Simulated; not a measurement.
# Phonon sideband, S = 33.1

A model of a colour centre with displaced harmonic modes; the modes are chosen for illustration and stand for no material. The left panel shows six vibrations and how strongly an electronic transition excites each, the right one the spectrum that follows at 0 K. The transition without any vibration lies at 5.115 eV (dashed).

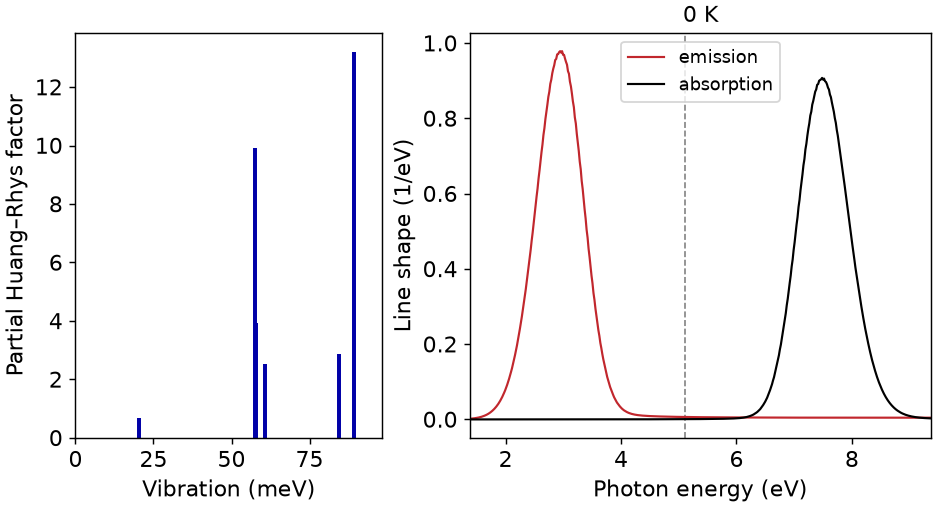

The Huang–Rhys factors add up to 33.10, the mean number of quanta that the transition leaves behind at low temperature. The mode at 89.4 meV carries the largest part of the relaxation energy, which is 2.39 eV in all. At absolute zero the zero-phonon line has a share exp(−33.10) = 4.2 × 10⁻¹⁵ of the line shape, before the factor of the photon energy that emission and absorption add, so the spectrum is all sideband. Emission peaks at 2.944 eV and absorption at 7.483 eV, on either side of the zero-phonon line.

Values given without a source come from calculations.

Measured cost: 1.7 s on 1 thread of Arm Neoverse V2, shared host (sum-sidebands (post-processing)).
